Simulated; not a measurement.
**BeGa3: single-point calculation**

The run: single-point calculation of BeGa3 (Pm-3n, 8 atoms in the cell). Method and program: DFT, PBE, plane waves, PAW, no spin polarisation.

The structure was made by swapping elements on the sites of another compound; it need not be a known phase.

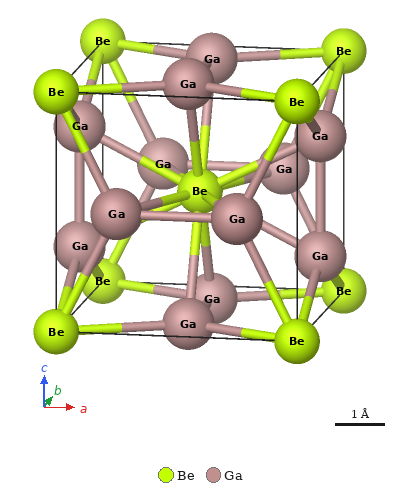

Fig. 1: The structure as given in the input (ball-and-stick view of the cell of the calculation, seen slightly off an axis).

Input:
```yaml
crystal:
  lattice:
    - [5.0574997684, 0.0, 0.0]
    - [0.0, 5.0574997684, 0.0]
    - [0.0, 0.0, 5.0574997684]
  atoms:
    - { symbol: Be, position: [0.0, 0.0, 0.0] }
    - { symbol: Be, position: [0.5, 0.5, 0.5] }
    - { symbol: Ga, position: [0.0, 0.5, 0.25] }
    - { symbol: Ga, position: [0.0, 0.5, 0.75] }
    - { symbol: Ga, position: [0.25, 0.0, 0.5] }
    - { symbol: Ga, position: [0.75, 0.0, 0.5] }
    - { symbol: Ga, position: [0.5, 0.75, 0.0] }
    - { symbol: Ga, position: [0.5, 0.25, 0.0] }
basis:
  ecutwfc: 420
  xc_grid: 4
kpoints:
  mp_grid: { grid: [8, 8, 8] }
hamiltonian:
  xc: pbe
scf:
  occupations: { method: gaussian, width: 0.1 }
output:
  forces: true
  eigenvalues: true
  stress: true
```

Machine: 1 thread of AMD EPYC (Zen 3), 24 GiB of memory available, shared host.

Command:
```bash
dft run input.yaml --threads 1 --pin off --max-ram 2560MiB --backend cpu --events-out ev --progress --plain --runs-dir out
```

What the program printed:
```
Engine: dft, x86_64-unknown-linux-gnu
Pseudopotentials: kind: paw
Pseudopotential: Be, paw, valence charge 2, recommended cutoff 420 eV (normal), Be.paw
Pseudopotential: Ga, paw, valence charge 13, recommended cutoff 420 eV (normal), Ga.paw
Functional definition: PBE
  parameter kappa = 0.804
  parameter beta = 0.06672455060314922
  exchange = pbe_x(kappa = kappa, mu = beta*pi^2/3)
  correlation = pbe_c(beta = beta)
Crystal: 8 atoms, lattice volume = 129.362 Å³
Basis set: ecut = 420 eV, 2517 PW (Γ), exchange–correlation on 144×144×144 points (64 copies of the dense FFT grid, shifted against one another)
Bands: 50, of which v1, the nominal top of the filled ones, is band 41 counted from 1 (40 counted from 0)
Symmetry: 48 space group operations
Space group: Pm-3n (ITA 223), of the structure as read, at distance tolerance 5.1e-5 Å
k-points: 35 of 512
Non-local potential: Be, projectors of the file, l = 0: 2, l = 1: 2, l = 2: 1
Non-local potential: Ga, projectors of the file, l = 0: 2, l = 1: 2, l = 2: 3, l = 3: 1
PAW form: soft (Blöchl's): semilocal exchange-correlation on the pseudo side does not see the compensation charge
PAW one-centre angular grid: Be, 110 points (default); XC on 64 Gauss nodes
PAW one-centre angular grid: Ga, 590 points (default); XC on 64 Gauss nodes
Initial density: superposition of atomic densities (neutral atoms: chi_scale 0, normalization atom), corrected by the library's trained network
Initial wavefunctions: pseudopotential atomic-orbital guess
Functional: x = pbe(κ = 0.804, μ = 0.2195149727645171), c = pbe(β = 0.06672455060314922)
SCF iter   1: F=—  HF=-22881.187977 eV  |F-HF|=—  |Δ(HF+E_count)|=         —  Δρ=2.10e-3  dr2=5.39e-3  ethr=1.77e-3  ⟨swp⟩=8.7  Hψ=7215  notcnv=0  defer=1
preconditioner: auto → Kerker (q_TF=auto, 2.529 Å⁻¹)  [metal: Δε(μ)=0.053 eV  Ē_g=14.939 eV  σ=0.100 eV  W_gap=0.29  n_scr=32 (ndim 8)  ℏωp=29.6 eV  f_vac=0.000  D(μ)=3.23/eV (n_scr^D=18)]
SCF iter   2: F=—  HF=-22881.187935 eV  |F-HF|=—  |Δ(HF+E_count)|=   4.18e-5  Δρ=1.24e-3  dr2=1.96e-3  ethr=6.57e-6  ⟨swp⟩=1.6  Hψ=2204  notcnv=0  defer=2
SCF iter   3: F=—  HF=-22881.187675 eV  |F-HF|=—  |Δ(HF+E_count)|=   2.60e-4  Δρ=2.63e-4  dr2=1.35e-4  ethr=2.39e-6  ⟨swp⟩=3.0  Hψ=3099  notcnv=0  defer=2
SCF iter   4: F=—  HF=-22881.187588 eV  |F-HF|=—  |Δ(HF+E_count)|=   8.70e-5  Δρ=1.44e-4  dr2=3.72e-5  ethr=1.65e-7  ⟨swp⟩=2.0  Hψ=3047  notcnv=0  defer=2
SCF iter   5: F=—  HF=-22881.187586 eV  |F-HF|=—  |Δ(HF+E_count)|=   1.73e-6  Δρ=3.13e-5  dr2=1.31e-6  ethr=4.54e-8  ⟨swp⟩=2.0  Hψ=2012  notcnv=0  defer=2
SCF iter   6: F=—  HF=-22881.187586 eV  |F-HF|=—  |Δ(HF+E_count)|=   1.37e-7  Δρ=1.19e-5  dr2=3.45e-7  ethr=1.59e-9  ⟨swp⟩=2.1  Hψ=1874  notcnv=0  defer=2
SCF iter   7: F=-22881.187586 eV  HF=-22881.187586 eV  |F-HF|=1.91e-8  |Δ(HF+E_count)|=   5.54e-8  Δρ=2.49e-6  dr2=1.82e-8  ethr=1.22e-10  ⟨swp⟩=8.3  Hψ=6636  notcnv=0
SCF 1 converged in 7 iterations: F = -22881.187586 eV  dr2 = 1.82e-8
  greatest PAW one-centre occupation: 0.995 electrons in one spin orbital (limit 2), on the Ga atom at site 7 (counted from 0), in its partial waves of l = 2
SCF converged after 7 iterations
Free energy (F): -22881.187586 eV
Harris-Foulkes:  -22881.187586 eV  (|F-HF|=1.91e-8)
Internal energy: -22881.171583 eV  (E = F + TS)
E sigma→0 (E₀):  -22881.179585 eV
Entropy (-TS):   -0.016002 eV (-2.000 meV/atom)
Fermi energy:    9.757769 eV
--- Per-component energies (eV) ---
  E_band       = -201.689936
  E_kinetic    = 724.204636
  E_local      = -11373.439717  (includes V_loc(G=0)·N_el)
  E_nonlocal   = 2544.740304
  E_hartree    = 5366.701179
  E_xc         = -453.732139
  E_vxc        = -388.200944  (∫ρ·V_xc dr)
  E_paw        = -12035.477994  (= ΣΔE_a)
  E_vpaw       = -2442.405891  (= ΣTr[D̂ρ^β])
  E_aug_tail   = -0.000647  (compensation charges beyond the density's cutoff)
  E_ewald      = -7654.167206
  E_smearing   = -0.016002  (= −TS)
  E_closure    = 0.000000  (closes the sum)
  Σ components = -22881.187586   (vs F -22881.187586, Δ=0.00e0)
--- Forces (eV/Å), atoms counted from 1 ---
  atom   1  Be     0.00000000     0.00000000    -0.00000000
  atom   2  Be     0.00000000     0.00000000     0.00000000
  atom   3  Ga    -0.00000000    -0.00000000     0.00000000
  atom   4  Ga    -0.00000000    -0.00000000     0.00000000
  atom   5  Ga     0.00000000    -0.00000000     0.00000000
  atom   6  Ga     0.00000000     0.00000000     0.00000000
  atom   7  Ga     0.00000000    -0.00000000     0.00000000
  atom   8  Ga    -0.00000000    -0.00000000     0.00000000
  max |Σ_I F_I| component: 1.21e-17 eV/Å
--- Stress (GPa, compression-positive) ---
       -0.041477      -0.000000       0.000000
        0.000000      -0.041477       0.000000
        0.000000       0.000000      -0.041477
  P = ⅓ Tr σ = -0.0415 GPa (-0.415 kbar)
--- Band table (eV; the first three rows and the last of 35) ---
  k-point 0: bands = ["-5.6468", "-5.6406", "-5.6406", "-5.4788", "-5.4788", "-5.4788", "-5.3587", "-5.3587", "-5.3587", "-5.3410", "-5.2785", "-5.2604", "-5.2604", "-5.2604", "-5.2569", "-5.2569", "-5.1706", "-5.1706", "-5.1706", "-5.1218", "-5.1218", "-5.0622", "-5.0622", "-5.0622", "-5.0602", "-5.0602", "-5.0602", "-4.9413", "-4.9413", "-4.9413", "-1.6523", "3.3583", "3.3583", "4.5669", "4.5669", "4.5669", "5.7926", "8.5577", "8.5577", "10.0483", "10.0483", "10.0483", "10.0673", "10.0673", "10.0673", "11.1484", "11.1484", "11.1484", "11.8816", "14.3666"]
  k-point 1: bands = ["-5.6448", "-5.6406", "-5.6150", "-5.4781", "-5.4720", "-5.4720", "-5.3697", "-5.3534", "-5.3534", "-5.3366", "-5.2718", "-5.2626", "-5.2626", "-5.2609", "-5.2556", "-5.2519", "-5.1725", "-5.1703", "-5.1703", "-5.1268", "-5.1250", "-5.0752", "-5.0752", "-5.0620", "-5.0620", "-5.0604", "-5.0579", "-4.9668", "-4.9378", "-4.9378", "-1.5636", "2.6178", "3.4462", "4.6640", "4.6640", "4.9509", "6.3806", "7.7457", "8.2145", "9.1289", "9.1289", "10.1423", "10.1423", "10.1492", "11.0494", "11.2429", "12.2204", "12.2204", "12.3243", "13.8406"]
  k-point 2: bands = ["-5.6440", "-5.6407", "-5.5379", "-5.4744", "-5.4555", "-5.4555", "-5.3946", "-5.3373", "-5.3373", "-5.3242", "-5.2665", "-5.2665", "-5.2638", "-5.2557", "-5.2511", "-5.2437", "-5.1784", "-5.1702", "-5.1702", "-5.1376", "-5.1328", "-5.1120", "-5.1120", "-5.0635", "-5.0635", "-5.0564", "-5.0537", "-5.0393", "-4.9306", "-4.9306", "-1.2967", "1.5476", "3.7109", "4.9540", "4.9540", "5.2947", "6.5812", "7.5284", "7.8660", "7.9679", "7.9679", "10.3887", "10.3908", "10.3908", "11.5248", "12.3684", "13.2215", "13.2215", "13.3339", "13.3617"]
  k-point 34: bands = ["-5.3282", "-5.3282", "-5.3282", "-5.3282", "-5.3282", "-5.3282", "-5.2958", "-5.2958", "-5.2958", "-5.2958", "-5.2958", "-5.2958", "-5.2512", "-5.2512", "-5.2512", "-5.2512", "-5.2181", "-5.2181", "-5.2023", "-5.2023", "-5.2023", "-5.2023", "-5.2023", "-5.2023", "-5.1524", "-5.1524", "-5.1524", "-5.1524", "-5.1524", "-5.1524", "2.3563", "2.3563", "2.3563", "2.3563", "2.3563", "2.3563", "4.3306", "4.3306", "13.5598", "13.5598", "13.5598", "13.5598", "13.5598", "13.5598", "14.4659", "14.4659", "14.4659", "14.4659", "14.4659", "14.4659"]
```

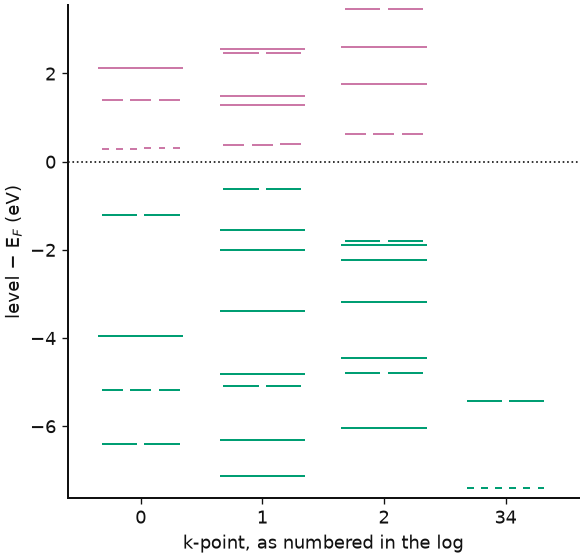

Fig. 2: Kohn–Sham levels near the Fermi level (dotted) at the few k-points that the log prints; levels within 0.02 eV of each other stand side by side. The system is metallic on the full mesh.

Key numbers:

- outcome: converged
- space group (tolerance 0.01 Å): Pm-3n (223)
- electrons treated: 82
- free energy: −22881.1876 eV
- Fermi energy: 9.758 eV
- gap on the k-point mesh: none (metallic)
- pressure: −0.04 GPa
- largest force (length of the vector): under 0.001 eV/Å
- wall time: 10 s
- peak memory: 0.63 GiB

Notes:

Settings chosen away from the usual ones: basis.xc_grid set to 4.
